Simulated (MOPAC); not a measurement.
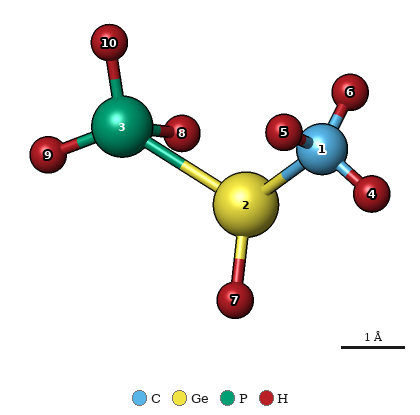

**Figure 1.** The structure (ball-and-stick view, seen at a tilt; atoms are numbered from 1 in the order of the input). Sticks mark near contacts. Bond lengths as drawn: C–Ge 1.97 Å, C–H 1.10 to 1.11 Å, Ge–H 1.55 Å, Ge–P 2.38 Å and H–P 1.37 to 1.42 Å.

## Frequency calculation of CH7GeP (part 1 of 2)

CH7GeP, computed with AM1, closed shell (MOPAC 23.2.5).

The geometry was optimised with AM1.

### The input (run.mop)
```
AM1 SINGLET FORCE AUX(PRECISION=6) T=10M THREADS=1
CH7GeP frequencies

C     -1.140461 1     0.644105 1    -1.068347 1
Ge    -0.430465 1    -0.693999 1     0.192018 1
P      1.487906 1     0.048108 1     1.387819 1
H     -1.910740 1     0.161152 1    -1.698286 1
H     -0.289963 1     0.974662 1    -1.698416 1
H     -1.575044 1     1.505235 1    -0.530437 1
H     -0.399950 1    -2.147249 1    -0.343429 1
H      0.284454 1    -0.099753 1     2.129397 1
H      2.421919 1    -0.708130 1     2.041504 1
H      1.898227 1     1.335825 1     1.600821 1
```

Machine: 1 thread of Arm Neoverse N1, 54 GiB of memory available, shared host.

Launch command:
```bash
mopac run.mop
```

### The program's output
```
MOPAC v23.2.5
AM1 CALCULATION RESULTS

 *  AM1        - The AM1 Hamiltonian to be used
 *  SINGLET    - SPIN STATE DEFINED AS A SINGLET
 *  FORCE      - FORCE CALCULATION SPECIFIED
 *  THREADS=1  - MULTI-THREADING NOT USED
 *  AUX        - OUTPUT AUXILIARY INFORMATION
AM1 SINGLET FORCE AUX(PRECISION=6) T=10M THREADS=1
 CH7GeP frequencies

   ATOM   CHEMICAL          X               Y               Z
  NUMBER   SYMBOL      (ANGSTROMS)     (ANGSTROMS)     (ANGSTROMS)

     1       C         -1.14046100  *   0.64410500  *  -1.06834700  *
     2      Ge         -0.43046500  *  -0.69399900  *   0.19201800  *
     3       P          1.48790600  *   0.04810800  *   1.38781900  *
     4       H         -1.91074000  *   0.16115200  *  -1.69828600  *
     5       H         -0.28996300  *   0.97466200  *  -1.69841600  *
     6       H         -1.57504400  *   1.50523500  *  -0.53043700  *
     7       H         -0.39995000  *  -2.14724900  *  -0.34342900  *
     8       H          0.28445400  *  -0.09975300  *   2.12939700  *
     9       H          2.42191900  *  -0.70813000  *   2.04150400  *
    10       H          1.89822700  *   1.33582500  *   1.60082100  *

          CARTESIAN COORDINATES

    NO.       ATOM           X           Y           Z

     1         C         -1.1405      0.6441     -1.0683
     2        Ge         -0.4305     -0.6940      0.1920
     3         P          1.4879      0.0481      1.3878
     4         H         -1.9107      0.1612     -1.6983
     5         H         -0.2900      0.9747     -1.6984
     6         H         -1.5750      1.5052     -0.5304
     7         H         -0.4000     -2.1472     -0.3434
     8         H          0.2845     -0.0998      2.1294
     9         H          2.4219     -0.7081      2.0415
    10         H          1.8982      1.3358      1.6008

           Empirical Formula: C H7 Ge P  =    10 atoms

      MOLECULAR POINT GROUP   :   C1

 SINGLET STATE CALCULATION

      RHF CALCULATION, NO. OF DOUBLY OCCUPIED LEVELS = 10

          HEAT OF FORMATION =      48.833139 KCALS/MOLE

          CARTESIAN COORDINATE DERIVATIVES

   NUMBER  ATOM         X            Y            Z

     1       C     -0.018814    -0.021222     0.004615
     2      Ge     -0.051660    -0.015504    -0.007440
     3       P      0.169271    -0.035412     0.014175
     4       H      0.006503     0.056114    -0.028985
     5       H     -0.008132     0.011839     0.032161
     6       H     -0.014539    -0.052702     0.009771
     7       H      0.012003    -0.007475     0.026305
     8       H      0.015177    -0.036967    -0.013230
     9       H     -0.043724     0.033122     0.012683
    10       H     -0.066083     0.068206    -0.050054

 DIPOLE           X         Y         Z       TOTAL
 POINT-CHG.     1.705     0.949     1.809     2.661
 HYBRID        -0.875     1.122    -1.953     2.416
 SUM            0.830     2.071    -0.144     2.236

          GRADIENT NORM =   0.24416

          MOLECULAR WEIGHT =  122.63

          ROTATIONAL CONSTANTS IN CM(-1)

          A =    0.38089180   B =    0.08999867   C =    0.07548478

           PRINCIPAL MOMENTS OF INERTIA IN UNITS OF 10**(-40)*GRAM-CM**2

          A =       73.4927   B =      311.0352   C =      370.8397

          ORIENTATION OF MOLECULE IN FORCE CALCULATION

    NO.       ATOM         X         Y         Z

     1          C      -1.9962   -0.6023   -0.0019
     2         Ge      -0.0257   -0.6023   -0.0019
     3          P       0.9264    1.5781   -0.0019
     4          H      -2.3487   -1.6359   -0.1773
     5          H      -2.3173    0.0531   -0.8367
     6          H      -2.3935   -0.2231    0.9563
     7          H       0.6297   -1.6499   -0.9361
     8          H       1.0675    0.8141    1.1883
     9          H       2.1946    1.9473   -0.3585
    10          H       0.3361    2.7520    0.3795

    FIRST DERIVATIVES WILL BE USED IN THE CALCULATION OF SECOND DERIVATIVES

          ESTIMATED TIME TO COMPLETE CALCULATION =        0.94 SECONDS

    FOR POINT-GROUP C1   THERE ARE   1 UNIQUE SYMMETRY FUNCTIONS.

 STEP:   1 TIME =     0.01 SECS, INTEGRAL =      0.01 TIME LEFT:    599.98
 STEP:   2 TIME =     0.00 SECS, INTEGRAL =      0.01 TIME LEFT:    599.98
 STEP:   3 TIME =     0.01 SECS, INTEGRAL =      0.02 TIME LEFT:    599.97
 STEP:   4 TIME =     0.01 SECS, INTEGRAL =      0.02 TIME LEFT:    599.96
 STEP:   5 TIME =     0.00 SECS, INTEGRAL =      0.02 TIME LEFT:    599.96
 STEP:   6 TIME =     0.01 SECS, INTEGRAL =      0.03 TIME LEFT:    599.95
 STEP:   7 TIME =     0.01 SECS, INTEGRAL =      0.04 TIME LEFT:    599.95
 STEP:   8 TIME =     0.00 SECS, INTEGRAL =      0.04 TIME LEFT:    599.95
 STEP:   9 TIME =     0.01 SECS, INTEGRAL =      0.05 TIME LEFT:    599.94
 STEP:  10 TIME =     0.01 SECS, INTEGRAL =      0.05 TIME LEFT:    599.93
 STEP:  11 TIME =     0.01 SECS, INTEGRAL =      0.06 TIME LEFT:    599.92
 STEP:  12 TIME =     0.00 SECS, INTEGRAL =      0.06 TIME LEFT:    599.92
 STEP:  13 TIME =     0.01 SECS, INTEGRAL =      0.07 TIME LEFT:    599.91
 STEP:  14 TIME =     0.00 SECS, INTEGRAL =      0.07 TIME LEFT:    599.91
 STEP:  15 TIME =     0.01 SECS, INTEGRAL =      0.08 TIME LEFT:    599.91
 STEP:  16 TIME =     0.00 SECS, INTEGRAL =      0.08 TIME LEFT:    599.91
 STEP:  17 TIME =     0.01 SECS, INTEGRAL =      0.09 TIME LEFT:    599.90
 STEP:  18 TIME =     0.01 SECS, INTEGRAL =      0.09 TIME LEFT:    599.89
 STEP:  19 TIME =     0.00 SECS, INTEGRAL =      0.09 TIME LEFT:    599.89
 STEP:  20 TIME =     0.01 SECS, INTEGRAL =      0.10 TIME LEFT:    599.88
 STEP:  21 TIME =     0.01 SECS, INTEGRAL =      0.11 TIME LEFT:    599.88
 STEP:  22 TIME =     0.00 SECS, INTEGRAL =      0.11 TIME LEFT:    599.88
 STEP:  23 TIME =     0.01 SECS, INTEGRAL =      0.12 TIME LEFT:    599.87
 STEP:  24 TIME =     0.01 SECS, INTEGRAL =      0.12 TIME LEFT:    599.86
 STEP:  25 TIME =     0.01 SECS, INTEGRAL =      0.13 TIME LEFT:    599.85
 STEP:  26 TIME =     0.00 SECS, INTEGRAL =      0.13 TIME LEFT:    599.85
 STEP:  27 TIME =     0.01 SECS, INTEGRAL =      0.14 TIME LEFT:    599.84
 STEP:  28 TIME =     0.00 SECS, INTEGRAL =      0.14 TIME LEFT:    599.84
 STEP:  29 TIME =     0.01 SECS, INTEGRAL =      0.15 TIME LEFT:    599.84
 STEP:  30 TIME =     0.01 SECS, INTEGRAL =      0.16 TIME LEFT:    599.83

(To convert to Hartree/Bohr^2, multiply by (10^(-21) x N x a0^2)/(4.184 x 627.51) =  0.0642)

           FORCE MATRIX IN MILLIDYNES/ANGSTROM

                  C  1      Ge  2       P  3       H  4       H  5       H  6
 ------------------------------------------------------------------------------
     C    1  11.612159
    Ge    2   1.768881   4.139387
     P    3   0.180004   1.164234   7.278263
     H    4   4.832555   0.303646   0.011339   5.526631
     H    5   4.738687   0.274987   0.012342   0.577473   5.448868
     H    6   4.896892   0.294421   0.003603   0.578542   0.572230   5.571020
     H    7   0.111358   2.194013   0.117048   0.017076   0.020983   0.019835
     H    8   0.074563   0.529059   2.732101   0.014144   0.011359   0.006161
     H    9   0.030304   0.156201   3.423961   0.006243   0.005727   0.003130
     H   10   0.026645   0.153916   3.424570   0.005999   0.006050   0.003185

                  H  7       H  8       H  9       H 10
 ------------------------------------------------------
     H    7   2.204454
     H    8   0.058999   2.782248
     H    9   0.014843   0.189261   3.445161
     H   10   0.020632   0.190069   0.226667   3.445853

          HEAT OF FORMATION =      48.833139 KCALS/MOLE

          ZERO POINT ENERGY      40.683 KCAL/MOL

         NOTE: SYSTEM IS NOT A GROUND STATE, THEREFORE ZERO POINT
         ENERGY IS NOT MEANINGFULL. ZERO POINT ENERGY PRINTED
         DOES NOT INCLUDE THE  1 IMAGINARY FREQUENCIES

           NORMAL COORDINATE ANALYSIS (Total motion = 1 Angstrom)

   Root No.       1         2         3         4         5         6         7         8

                 1 A       2 A       3 A       4 A       5 A       6 A       7 A       8 A

                -351.3      68.1     128.3     142.4     196.8     244.9     296.5     484.3

           1   -0.0093    0.0026    0.0137    0.0002   -0.0151   -0.0114   -0.0021   -0.0213
           2    0.0019    0.0126    0.1139    0.0039   -0.0271   -0.0033    0.0101    0.0094
           3    0.0086    0.0084    0.0022   -0.0296    0.0030    0.0121    0.0022    0.0010
           4   -0.0044    0.0022    0.0171   -0.0019   -0.0204   -0.0043    0.0041    0.0012
           5   -0.0044   -0.0022   -0.0323   -0.0037   -0.0402    0.0022   -0.0011    0.0025
           6   -0.0094   -0.0066    0.0006    0.0104    0.0014   -0.0067   -0.0049    0.0050
           7    0.0042   -0.0055   -0.0397   -0.0001    0.0447    0.0144   -0.0227   -0.0074
           8   -0.0060   -0.0005    0.0155    0.0056    0.0967    0.0015    0.0060   -0.0219
           9    0.0163    0.0110   -0.0039   -0.0044   -0.0124   -0.0058    0.0047   -0.0159
          10   -0.0003   -0.0070   -0.0696   -0.0015   -0.0238   -0.0103   -0.0194   -0.0547
          11   -0.0008   -0.0329    0.1502    0.0066   -0.0273   -0.0044    0.0169    0.0199
          12    0.0099    0.2961   -0.0433   -0.0435    0.0187    0.0222    0.0047    0.0140
          13   -0.0037    0.0018    0.0620    0.0233   -0.0080   -0.0155    0.0150   -0.0207
          14   -0.0007   -0.2145    0.1764    0.0085   -0.0391   -0.0045    0.0183    0.0165
          15    0.0051   -0.1694    0.0325   -0.0353   -0.0096    0.0134    0.0022    0.0079
          16   -0.0037    0.0133    0.0466   -0.0250   -0.0177    0.0106    0.0171    0.0185
          17    0.0024    0.2775    0.1035    0.0018   -0.0093    0.0018    0.0208    0.0249
          18    0.0094   -0.0919    0.0200   -0.0392   -0.0051    0.0187    0.0055    0.0117
          19    0.1160   -0.0192   -0.0253   -0.0324    0.0237    0.1560    0.1564    0.4178
          20   -0.0388    0.0060   -0.0412    0.0404    0.0563   -0.1548   -0.0958    0.3632
          21    0.1012   -0.0301   -0.0162   -0.0585   -0.0737    0.2749    0.2013   -0.1294
          22    0.2533    0.0089   -0.0423    0.2439   -0.0108    0.0123   -0.0015    0.0029
          23    0.4564   -0.0143    0.0355   -0.0611    0.1128   -0.0822   -0.0537    0.0215
          24    0.1546    0.0007    0.0048   -0.0829   -0.0250   -0.0506   -0.0300   -0.0026
          25   -0.0418   -0.0115   -0.0401   -0.0882    0.1240   -0.0072    0.0139    0.0287
          26    0.0381    0.0120    0.0838    0.1067    0.0329    0.1923   -0.2328   -0.0135
          27   -0.0955    0.0026    0.0666   -0.2143    0.2059    0.1145   -0.1125    0.1224
          28   -0.0205   -0.0103   -0.1073    0.0152    0.1886   -0.1408    0.2446    0.0034
          29    0.0218   -0.0085   -0.0163   -0.0574    0.1221   -0.1173    0.1055   -0.0521
          30   -0.1134    0.0282   -0.0101    0.2119    0.1301    0.1193    0.1117    0.0916

   Root No.       9        10        11        12        13        14        15        16

                 9 A      10 A      11 A      12 A      13 A      14 A      15 A      16 A

                 568.0     583.8     692.4     719.5     921.6     937.7    1275.4    1385.9

           1    0.1079    0.0630   -0.0132    0.0034    0.0005   -0.0004   -0.0657    0.0006
           2    0.0029   -0.0034   -0.0440   -0.0346    0.0003    0.0014    0.0010   -0.0322
           3    0.0059    0.0014    0.0368   -0.0391   -0.0023    0.0011   -0.0037   -0.0338
           4   -0.0178   -0.0177    0.0027    0.0007   -0.0010    0.0009   -0.0007   -0.0001
           5    0.0063   -0.0065    0.0049    0.0047    0.0003    0.0013   -0.0001   -0.0000
           6    0.0004   -0.0016   -0.0033    0.0038    0.0005   -0.0002    0.0005   -0.0001
           7   -0.0137    0.0130   -0.0001   -0.0021   -0.0123   -0.0092    0.0003   -0.0001
           8   -0.0167    0.0140   -0.0012   -0.0030    0.0061   -0.0218    0.0001   -0.0000
           9   -0.0135    0.0141   -0.0006   -0.0026    0.0050    0.0022    0.0001   -0.0001
          10    0.1267   -0.0119   -0.2753   -0.2733    0.0021   -0.0002    0.2746    0.0988
          11   -0.0025    0.0209    0.0710    0.0512   -0.0006    0.0009   -0.0960   -0.0937
          12   -0.0152    0.0087   -0.0678    0.0549    0.0004   -0.0006   -0.0027    0.2648
          13    0.1319    0.0755    0.3967   -0.0718   -0.0074   -0.0092    0.2844    0.0158
          14   -0.0014    0.0182    0.0636    0.0447   -0.0005   -0.0007    0.0560    0.3472
          15   -0.0122    0.0099   -0.0534    0.0546    0.0004    0.0022   -0.0707    0.2637
          16    0.0530    0.1014   -0.1458    0.3389    0.0095   -0.0133    0.2779   -0.1152
          17   -0.0052    0.0222    0.0776    0.0538   -0.0003   -0.0002    0.0265    0.1332
          18   -0.0136    0.0097   -0.0701    0.0737    0.0017   -0.0032    0.1071   -0.1200
          19   -0.0521    0.1443   -0.0192   -0.0684    0.0094    0.0146   -0.0051   -0.0003
          20   -0.0148    0.0700   -0.0053   -0.0266   -0.0040    0.0061    0.0007    0.0008
          21   -0.0014    0.0268   -0.0093   -0.0019    0.0129    0.0081   -0.0169    0.0000
          22    0.0462   -0.0590    0.0063    0.0184    0.3876   -0.0129   -0.0054    0.0015
          23    0.1015   -0.1108    0.0033    0.0408   -0.1691   -0.0599   -0.0064    0.0015
          24    0.0149   -0.0176   -0.0008    0.0134   -0.1551   -0.0083   -0.0022    0.0010
          25    0.0403   -0.0490    0.0043    0.0068    0.0797   -0.1161   -0.0031    0.0006
          26   -0.0191    0.0296    0.0035    0.0052   -0.1036    0.4099    0.0088   -0.0008
          27    0.1796   -0.1925    0.0204    0.0374    0.2134    0.0701   -0.0030    0.0012
          28    0.0693   -0.0785   -0.0041    0.0221   -0.0403    0.3610    0.0030   -0.0006
          29   -0.0333    0.0305   -0.0022   -0.0039    0.0676    0.2077    0.0043   -0.0005
          30    0.1636   -0.1770   -0.0036    0.0374   -0.2327   -0.1333   -0.0067    0.0009

   Root No.      17        18        19        20        21        22        23        24

                17 A      18 A      19 A      20 A      21 A      22 A      23 A      24 A

                1396.7    1938.0    2192.9    2438.2    2445.5    3094.5    3116.3    3190.4

           1   -0.0030   -0.0026   -0.0003   -0.0000    0.0001   -0.0015   -0.0005    0.0218
           2   -0.0348    0.0006    0.0002    0.0000    0.0000    0.0407   -0.0372    0.0020
           3    0.0325    0.0013    0.0008    0.0001    0.0001   -0.0375   -0.0396   -0.0076
           4    0.0000    0.0054   -0.0012    0.0000   -0.0000   -0.0001   -0.0001    0.0002
           5   -0.0001   -0.0087   -0.0012   -0.0000   -0.0000    0.0001   -0.0001    0.0000
           6    0.0000   -0.0082   -0.0014   -0.0000   -0.0000   -0.0001   -0.0001   -0.0000
           7    0.0001   -0.0002   -0.0039   -0.0216   -0.0073   -0.0000    0.0000   -0.0000
           8    0.0001   -0.0007    0.0138    0.0088   -0.0182   -0.0000    0.0000   -0.0000
           9    0.0000   -0.0004   -0.0250    0.0085   -0.0004   -0.0000    0.0000    0.0000
          10    0.1064    0.0082    0.0022    0.0001    0.0000   -0.0865    0.1345   -0.0901
          11    0.0110   -0.0030   -0.0003   -0.0000    0.0003   -0.2390    0.3958   -0.3132
          12   -0.3500   -0.0005   -0.0006   -0.0000   -0.0000   -0.0628    0.0504   -0.0561
          13   -0.1377    0.0088    0.0021    0.0004   -0.0001    0.1608    0.0289   -0.0594
          14    0.0082    0.0006   -0.0008    0.0001   -0.0002   -0.3218   -0.0809    0.1523
          15    0.0822   -0.0025   -0.0008   -0.0000    0.0000    0.4166    0.0616   -0.1956
          16    0.0635    0.0017   -0.0018   -0.0000   -0.0003   -0.0487   -0.1529   -0.1243
          17    0.3984   -0.0002    0.0000    0.0001    0.0000    0.0683    0.1338    0.1376
          18   -0.1237    0.0028    0.0006    0.0001   -0.0002    0.1007    0.3652    0.3423
          19   -0.0003   -0.3774    0.0092   -0.0001    0.0000   -0.0001   -0.0001    0.0006
          20    0.0001    0.6448   -0.0064   -0.0004    0.0010   -0.0004    0.0001   -0.0003
          21    0.0003    0.5740    0.0029   -0.0005    0.0010    0.0002   -0.0001    0.0002
          22   -0.0002    0.0048    0.1782   -0.0019    0.0007    0.0001   -0.0000    0.0002
          23    0.0009    0.0054   -0.3369    0.0010    0.0038    0.0001    0.0002    0.0005
          24    0.0002    0.0068    0.8150    0.0008   -0.0025   -0.0001   -0.0002   -0.0000
          25    0.0004    0.0007    0.0161    0.4613    0.4400    0.0001   -0.0001    0.0001
          26   -0.0006   -0.0035    0.0001    0.1345    0.1286   -0.0000    0.0001   -0.0002
          27    0.0004    0.0026    0.0194   -0.1302   -0.1230    0.0002   -0.0000    0.0001
          28   -0.0007   -0.0001    0.0034    0.2044   -0.2144    0.0001    0.0001   -0.0002
          29   -0.0008   -0.0040    0.0055   -0.4065    0.4281    0.0000   -0.0000    0.0000
          30    0.0010    0.0036    0.0242   -0.1313    0.1394    0.0002   -0.0001    0.0002

           MASS-WEIGHTED COORDINATE ANALYSIS (NORMAL COORDINATES)

   Root No.       1         2         3         4         5         6         7         8

                 1 A       2 A       3 A       4 A       5 A       6 A       7 A       8 A

                -351.3      68.1     128.3     142.4     196.8     244.9     296.5     484.3

           1   -0.0529    0.0177    0.0729    0.0013   -0.0640   -0.0789   -0.0145   -0.1179
           2    0.0110    0.0845    0.6075    0.0288   -0.1149   -0.0228    0.0696    0.0522
           3    0.0489    0.0563    0.0116   -0.2195    0.0126    0.0839    0.0151    0.0056
           4   -0.0618    0.0370    0.2246   -0.0343   -0.2126   -0.0735    0.0695    0.0159
           5   -0.0614   -0.0370   -0.4236   -0.0667   -0.4187    0.0383   -0.0194    0.0340
           6   -0.1309   -0.1090    0.0074    0.1895    0.0151   -0.1134   -0.0832    0.0684
           7    0.0387   -0.0593   -0.3402   -0.0007    0.3042    0.1599   -0.2503   -0.0654
           8   -0.0549   -0.0049    0.1331    0.0665    0.6575    0.0168    0.0657   -0.1945
           9    0.1487    0.1191   -0.0336   -0.0519   -0.0843   -0.0640    0.0523   -0.1417
          10   -0.0005   -0.0137   -0.1077   -0.0032   -0.0292   -0.0206   -0.0386   -0.0877
          11   -0.0013   -0.0640    0.2322    0.0141   -0.0335   -0.0088    0.0336    0.0319
          12    0.0162    0.5771   -0.0670   -0.0934    0.0230    0.0445    0.0093    0.0225
          13   -0.0061    0.0036    0.0958    0.0500   -0.0098   -0.0311    0.0298   -0.0331
          14   -0.0011   -0.4180    0.2726    0.0181   -0.0480   -0.0091    0.0364    0.0265
          15    0.0084   -0.3301    0.0502   -0.0759   -0.0118    0.0268    0.0043    0.0126
          16   -0.0061    0.0259    0.0720   -0.0536   -0.0217    0.0212    0.0341    0.0296
          17    0.0039    0.5408    0.1600    0.0039   -0.0114    0.0035    0.0414    0.0399
          18    0.0155   -0.1791    0.0309   -0.0842   -0.0063    0.0376    0.0109    0.0188
          19    0.1910   -0.0373   -0.0391   -0.0697    0.0291    0.3130    0.3114    0.6696
          20   -0.0640    0.0116   -0.0637    0.0867    0.0690   -0.3105   -0.1906    0.5821
          21    0.1667   -0.0586   -0.0251   -0.1256   -0.0905    0.5513    0.4007   -0.2074
          22    0.4170    0.0174   -0.0654    0.5237   -0.0133    0.0246   -0.0030    0.0046
          23    0.7516   -0.0279    0.0549   -0.1312    0.1384   -0.1649   -0.1069    0.0345
          24    0.2545    0.0013    0.0074   -0.1781   -0.0306   -0.1015   -0.0597   -0.0041
          25   -0.0688   -0.0224   -0.0619   -0.1894    0.1522   -0.0145    0.0277    0.0460
          26    0.0627    0.0234    0.1295    0.2290    0.0403    0.3857   -0.4634   -0.0216
          27   -0.1573    0.0051    0.1030   -0.4602    0.2527    0.2296   -0.2239    0.1962
          28   -0.0338   -0.0201   -0.1658    0.0327    0.2314   -0.2825    0.4868    0.0054
          29    0.0358   -0.0165   -0.0252   -0.1233    0.1499   -0.2353    0.2100   -0.0835
          30   -0.1867    0.0549   -0.0156    0.4551    0.1597    0.2392    0.2223    0.1467

   Root No.       9        10        11        12        13        14        15        16
```

Cost: the MOPAC run behind this (10 atoms in its input) took 0.2 s of wall time on one thread of Arm Neoverse N1. The machine was shared with other jobs.
